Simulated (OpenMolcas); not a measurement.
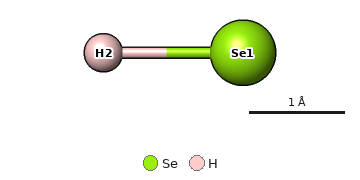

Figure 1. The input geometry (ball-and-stick view, seen on its broad side; atoms are numbered from 1 in the order of the input).

## Single-point calculation of HSe

- system: HSe, multiplicity 2, SMILES [SeH]
- method: HF/ANO-RCC-MB, UHF, DKH2 (OpenMolcas 26.06)

The geometry comes from this level: PBE0-D4/def2-TZVP.

The input
```
* HSe Hartree-Fock

&GATEWAY
 Coord=struct.xyz
 Basis=ANO-RCC-MB
 Group=NoSym

&SEWARD

&SCF
 UHF
 Spin=2
 PrOrbitals=0
```

File struct.xyz
```
2

Se    -0.624700     0.225700    -0.315900
H      0.624700    -0.225700     0.315900
```

Run on 1 thread of Arm Neoverse N1, 24 GiB of memory available, shared host.

Run as:
```bash
export MOLCAS_MEM=1860
pymolcas step1.inp > step1.log
```

The program's output
```
--- Start Module: gateway ---

                                              &GATEWAY

                       available to each process: 1.9 GB of memory, 1 thread

++    Symmetry information:
      ---------------------

                    Character Table for C1

                             E
                    a        1  x, y, xy, Rz, z, xz, Ry, yz, Rx, I
--

++    Basis set information:
      ----------------------

      Basis set label: SE.ANO-RCC...4S3P1D.

      Electronic valence basis set:
      ------------------
      Associated Effective Charge  34.000000 au
      Associated Actual Charge     34.000000 au
      Nuclear Model: Point charge

      Shell  nPrim  nBasis  Cartesian Spherical Contaminant
         s      20       4        X
         p      17       3        X
         d      11       1                 X

      Basis set label: H.ANO-RCC...1S.

      Electronic valence basis set:
      ------------------
      Associated Effective Charge   1.000000 au
      Associated Actual Charge      1.000000 au
      Nuclear Model: Point charge

      Shell  nPrim  nBasis  Cartesian Spherical Contaminant
         s       8       1        X
--

++    Molecular structure info:
      -------------------------

                    ************************************************
                    **** Cartesian Coordinates / bohr, angstrom ****
                    ************************************************

     Center  Label                x              y              z                     x              y              z
        1      SE1             -1.180512       0.426511      -0.596964             -0.624700       0.225700      -0.315900
        2      H2               1.180512      -0.426511       0.596964              0.624700      -0.225700       0.315900
--

            Nuclear Potential Energy             12.23089079 au

--- Stop Module: gateway /rc=_RC_ALL_IS_WELL_ ---

--- Start Module: seward ---

                                              &SEWARD

                       available to each process: 1.9 GB of memory, 1 thread

               SEWARD will generate:
                  Multipole Moment integrals up to order  2
                  Kinetic Energy integrals
                  Nuclear Attraction integrals (point charge)
                  One-Electron Hamiltonian integrals
                  Velocity integrals
                  Relativistic Douglas-Kroll-Hess integrals:
                    - Parametrization         : EXP
                    - DKH order of Hamiltonian: 2
                    - DKH order of Properties : 0
                         - multipole moment operators
                         - electric potential operators
                         - contact operators
                  Orbital angular momentum around ( -1.1511   0.4159  -0.5821 )
                  Velocity quadrupole around ( -1.1511   0.4159  -0.5821 )
                  Atomic mean-field integrals
                  Two-Electron Repulsion integrals

                   Integrals are discarded if absolute value <: 1.00E-14
                   Integral cutoff threshold is set to       <: 1.00E-16

            Nuclear Potential Energy             12.23089079 au

      Basis set specifications :
      Symmetry species         a
      Basis functions           19

--- Stop Module: seward /rc=_RC_ALL_IS_WELL_ ---
--- Module seward spent 2 seconds ---

--- Start Module: scf ---

                                                &SCF

                       available to each process: 1.9 GB of memory, 1 thread

++    Input section:
      --------------

      Header of the integral files:

      Cartesian coordinates in angstrom:
      -----------------------------------------------------
      No.  Label        X            Y            Z
      -----------------------------------------------------
       1   SE1       -0.62470000   0.22570000  -0.31590000
       2   H2         0.62470000  -0.22570000   0.31590000
      -----------------------------------------------------
      Nuclear repulsion energy =   12.23089079
--

++    Orbital specifications:
      -----------------------

      Symmetry species               1
                                     a
      Frozen orbitals                0
      Occupied orbitals alpha       18
      Occupied orbitals beta        17
      Secondary orbitals alpha       1
      Secondary orbitals beta        2
      Deleted orbitals               0
      Total number of orbitals      19
      Number of basis functions     19
--

      Molecular charge                           0.000

++    Optimization specifications:
      ----------------------------

      SCF Algorithm: Conventional USCF
      D(i)-D(i-1) density differences are used
      Number of density matrices in core                 5
      Maximum number of NDDO SCF iterations            400
      Maximum number of HF SCF iterations              400
      Threshold for SCF energy change             1.00E-09
      Threshold for density matrix                1.00E-04
      Threshold for Fock matrix                   1.50E-04
      Threshold for linear dependence             1.00E-09
      Threshold at which DIIS is turned on        1.50E-01
      Maximum depth in the DIIS procedure                5
      Maximum depth in the BFGS Hessian update          30
      Threshold at which QNR/C2DIIS is turned on  7.50E-02
      Threshold for Norm(delta) (QNR/C2DIIS)      1.00E-03
      All orbitals punched on: UHFORB
--

      Input vectors read from INPORB
      Orbital file label: *Guess orbitals

++ Convergence information
                               UHF SCF        iterations: Energy and convergence statistics

Iter     Tot. SCF        One-elec.       Two-elec.     Energy      Max Dij or  Max Fij      DNorm      TNorm      AccCon     Time
         Energy          Energy          Energy        Change      Delta Norm                                                in Sec.

 The total and one-electron energies are shifted by a value of      2000. a.u.

   1  -428.512004229 -1402.371143854   961.628248829   0.00E+00    1.01E-01*   6.40E-02*    8.37E+00   2.60E+02   None         0.
   2  -428.517904393 -1403.005974880   962.257179692  -5.90E-03*   2.34E-02*   1.43E-02*    2.25E-01   2.60E+02   EDIIS        0.
   3  -428.518177280 -1403.099953635   962.350885560  -2.73E-04*   5.84E-03*   5.59E-03*    5.22E-02   2.60E+02   c2DIIS       0.
   4  -428.518228990 -1403.123679309   962.374559524  -5.17E-05*   5.85E-03*   1.55E-03*    1.38E-02   2.60E+02   QNRc2DIIS    0.
   5  -428.518240957 -1403.121797345   962.372665593  -1.20E-05*   1.57E-02*   1.15E-03*    9.73E-03   2.60E+02   QNRc2DIIS    0.
   6  -428.518254526 -1403.120915467   962.371770146  -1.36E-05*   4.17E-04    1.53E-04*    2.65E-02   2.60E+02   QNRc2DIIS    0.
   7  -428.518254560 -1403.122091329   962.372945974  -3.37E-08*   4.77E-05    1.62E-05     9.29E-04   2.60E+02   QNRc2DIIS    0.
   8  -428.518254560 -1403.122030055   962.372884699  -4.25E-10    5.45E-06    1.28E-06     1.11E-04   2.60E+02   QNRc2DIIS    0.

       Convergence after   8 Iterations
--

 *****************************************************************************************************************************
 *                                             SCF/KS-DFT Program, Final results                                             *
 *                                                       Final Results                                                       *
 *****************************************************************************************************************************

::    Total SCF energy                              -2428.5182545603
      One-electron energy                           -3403.1220300546
      Two-electron energy                             962.3728846994
      Nuclear repulsion energy                         12.2308907949
      Kinetic energy (interpolated)                  2598.4567758209
      Virial theorem                                    0.9346002124
      Total spin, S(S+1)                                0.7525042472
      Total spin, S                                     0.5012513407
      Max non-diagonal density matrix element           0.0000034502
      Max non-diagonal Fock matrix element              0.0000009145

      No orbitals printed

++    Static properties:
      ------------------

      LoProp Charges per center

                   SE1      H2
      Nuclear     34.0000   1.0000
      Electronic -34.0366  -0.9634

      Total       -0.0366   0.0366
--

      No orbitals printed

++    Molecular charges:
      ------------------

      Mulliken charges per centre
      ---------------------------

                            SE1                     H2
                     alpha        beta       alpha        beta
      Total       17.5635     16.4988      0.4365      0.5012
      Total             34.0623                  0.9377

      Charge           -0.0623                  0.0623

      Total electronic charge=   35.000000

      Total            charge=   -0.000000
--

++    Static properties:
      ------------------

      LoProp Charges per center

                   SE1      H2
      Nuclear     34.0000   1.0000
      Electronic -34.0366  -0.9634

      Total       -0.0366   0.0366
--

++    Natural Bond Order analysis
      ---------------------------
      Based on LoProp computed density
      -------------------------------------------------------------------------------------
      Atom A       Atom B       Bond Order
      -------------------------------------------------------------------------------------
      NBO located      0.998 non-bonded electrons on atom SE1
      NBO located      0.999 non-bonded electrons on atom SE1
      NBO located      1.000 non-bonded electrons on atom SE1
      NBO located      1.000 non-bonded electrons on atom SE1
      NBO located      1.000 non-bonded electrons on atom SE1
      NBO located      1.000 non-bonded electrons on atom SE1
      NBO located      1.000 non-bonded electrons on atom SE1
      NBO located      1.000 non-bonded electrons on atom SE1
      NBO located      1.000 non-bonded electrons on atom SE1
      NBO located      1.000 non-bonded electrons on atom SE1
      NBO located      1.000 non-bonded electrons on atom SE1
      NBO located      1.000 non-bonded electrons on atom SE1
      NBO located      1.000 non-bonded electrons on atom SE1
      NBO located      1.000 non-bonded electrons on atom SE1
      The remaining    3.810 electrons are to be considered as diffuse
--

++    Molecular orbitals:
      -------------------

      Title: Natural orbitals

      Molecular orbitals for symmetry species 1: a

          Orbital            1         2         3         4         5         6         7         8         9        10
          Energy         -468.0522  -62.3658  -54.6871  -54.6872  -54.6853   -9.2459   -6.7582   -6.7594   -6.7475   -2.6356
          Occ. No.          2.0000    2.0000    2.0000    2.0000    2.0000    2.0000    2.0000    2.0000    2.0000    2.0000

        1 SE1    1s         1.0000   -0.0000    0.0000   -0.0000    0.0000    0.0000    0.0000   -0.0000    0.0000    0.0000
        2 SE1    2s         0.0000    1.0000    0.0000   -0.0018   -0.0000    0.0013    0.0000    0.0001    0.0000    0.0003
        3 SE1    3s        -0.0000   -0.0013    0.0000    0.0001    0.0000    0.9998    0.0000    0.0129    0.0000    0.0009
        4 SE1    4s        -0.0000   -0.0008    0.0000    0.0000    0.0000   -0.0180    0.0000   -0.0002    0.0000   -0.0048
        5 SE1    2px        0.0000    0.0016   -0.4088    0.8493    0.3340   -0.0001   -0.0000    0.0000    0.0000    0.0001
        6 SE1    3px       -0.0000    0.0001    0.0000    0.0000   -0.0000    0.0112   -0.4088   -0.8493    0.3340    0.0063
        7 SE1    4px       -0.0000    0.0001   -0.0000    0.0001    0.0000    0.0001   -0.0009   -0.0002    0.0004   -0.0129
        8 SE1    2py       -0.0000   -0.0006    0.1324   -0.3069    0.9425    0.0000    0.0000   -0.0000    0.0000   -0.0001
        9 SE1    3py        0.0000   -0.0000   -0.0000   -0.0000   -0.0000   -0.0040    0.1324    0.3069    0.9425   -0.0023
       10 SE1    4py        0.0000   -0.0000    0.0000   -0.0000    0.0000   -0.0000    0.0003    0.0001    0.0010    0.0046
       11 SE1    2pz        0.0000    0.0008    0.9030    0.4295    0.0130   -0.0000    0.0000    0.0000    0.0000    0.0001
       12 SE1    3pz       -0.0000    0.0000   -0.0000    0.0000   -0.0000    0.0057    0.9030   -0.4295    0.0130    0.0032
       13 SE1    4pz       -0.0000    0.0000    0.0000    0.0000    0.0000    0.0000    0.0021   -0.0001    0.0000   -0.0065
       14 SE1    3d2-      -0.0000   -0.0000    0.0000   -0.0001    0.0001   -0.0011    0.0015    0.0035    0.0044    0.1814
       15 SE1    3d1-      -0.0000    0.0000   -0.0000   -0.0000    0.0001   -0.0000   -0.0014    0.0018    0.0025    0.2499
       16 SE1    3d0       -0.0000    0.0000    0.0001   -0.0000    0.0000    0.0011    0.0042    0.0019    0.0001    0.5679
       17 SE1    3d1+       0.0000   -0.0000    0.0001    0.0001    0.0000   -0.0001    0.0037   -0.0051    0.0010   -0.7327
       18 SE1    3d2+       0.0000    0.0000   -0.0000    0.0001    0.0001    0.0014   -0.0019   -0.0042    0.0036   -0.2079
       19 H2     1s        -0.0000    0.0001   -0.0000    0.0000   -0.0000   -0.0010   -0.0000    0.0026   -0.0000   -0.0188

          Orbital           11        12        13        14        15        16        17        18        19
          Energy           -2.6360   -2.6226   -2.6234   -2.6186   -0.7360   -0.3839   -0.7202   -0.2321    0.2557
          Occ. No.          2.0000    2.0000    2.0000    2.0000    2.0000    2.0000    1.9987    1.0000    0.0013

        1 SE1    1s        -0.0000   -0.0000    0.0000   -0.0000    0.0005    0.0000   -0.0012    0.0000    0.0027
        2 SE1    2s        -0.0000   -0.0000    0.0000   -0.0000    0.0041    0.0000   -0.0082    0.0000    0.0194
        3 SE1    3s        -0.0000    0.0000   -0.0000    0.0017    0.0323    0.0000   -0.0329   -0.0000    0.0980
        4 SE1    4s         0.0000    0.0000    0.0000    0.0040    0.9460    0.0000    0.2914   -0.0000    0.5366
        5 SE1    2px       -0.0001   -0.0000    0.0000    0.0001    0.0005   -0.0000   -0.0012    0.0000    0.0026
        6 SE1    3px       -0.0026    0.0000    0.0021    0.0033    0.0077   -0.0004   -0.0175    0.0009    0.0434
        7 SE1    4px        0.0009   -0.0000   -0.0008    0.0051   -0.3154    0.3340    0.4296   -0.4088    0.8742
        8 SE1    2py        0.0000   -0.0000    0.0001   -0.0000   -0.0002   -0.0000    0.0004   -0.0000   -0.0010
        9 SE1    3py        0.0008    0.0000    0.0059   -0.0012   -0.0028   -0.0010    0.0063   -0.0003   -0.0157
       10 SE1    4py       -0.0003   -0.0000   -0.0021   -0.0018    0.1139    0.9425   -0.1552    0.1324   -0.3158
       11 SE1    2pz        0.0001    0.0000    0.0000    0.0000    0.0002   -0.0000   -0.0006   -0.0000    0.0013
       12 SE1    3pz        0.0057    0.0000    0.0001    0.0017    0.0039   -0.0000   -0.0089   -0.0020    0.0220
       13 SE1    4pz       -0.0019    0.0000   -0.0000    0.0026   -0.1595    0.0130    0.2172    0.9030    0.4420
       14 SE1    3d2-      -0.2379    0.3411   -0.6980    0.5540   -0.0042   -0.0016    0.0079   -0.0005   -0.0199
       15 SE1    3d1-       0.2202   -0.8528   -0.4008    0.0326   -0.0026   -0.0009    0.0116    0.0005   -0.0102
       16 SE1    3d0       -0.6717   -0.0203   -0.0096   -0.4744   -0.0033   -0.0000    0.0269   -0.0014   -0.0102
       17 SE1    3d1+      -0.5913   -0.2963   -0.1544   -0.0258    0.0072   -0.0003   -0.0341   -0.0013    0.0281
       18 SE1    3d2+       0.3065    0.2613   -0.5728   -0.6829    0.0051   -0.0013   -0.0090    0.0007    0.0239
       19 H2     1s         0.0000    0.0000   -0.0000    0.0048   -0.2056   -0.0000    0.5216   -0.0000   -1.1934
--

++    Molecular properties:
      ---------------------

      Charge (e):
                      =   -0.0000
      Dipole Moment (debye):
      Origin of the operator (angstrom)=   -0.6091    0.2201   -0.3080
                   X=  6.8035E-01               Y= -2.4581E-01               Z=  3.4404E-01           Total=  8.0104E-01
      Quadrupole Moment (debye*angstrom):
      Origin of the operator (angstrom)=   -0.6091    0.2201   -0.3080
                  XX= -1.9288E+01              XY= -1.0160E+00              XZ= -9.9299E-02              YY= -2.1799E+01
                  YZ= -1.1278E-02              ZZ= -1.8782E+01
      In traceless form (debye*angstrom)
                  XX=  1.0029E+00              XY= -1.5240E+00              XZ= -1.4895E-01              YY= -2.7636E+00
                  YZ= -1.6918E-02              ZZ=  1.7607E+00
--

--- Stop Module: scf /rc=_RC_ALL_IS_WELL_ ---
--- Module scf spent 1 second ---

.##################.
.# Happy landing! #.
.##################.

    Timing: Wall=3.65 User=2.92 System=0.70
```

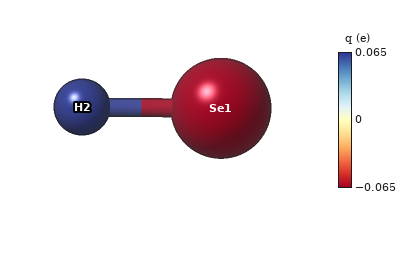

Figure 2. Mulliken charges, as the colour of each atom (ball-and-stick view, seen on its broad side; atoms are numbered from 1 in the order of the input). By element: Se −0.06 and H +0.06 e.

Summary

- outcome: converged
- total energy: −2428.518255 hartree
- basis functions: 19
- ⟨S²⟩: 0.753
- dipole moment: 0.80 debye
- wall time: 4.2 s
- peak memory: 0.41 GiB
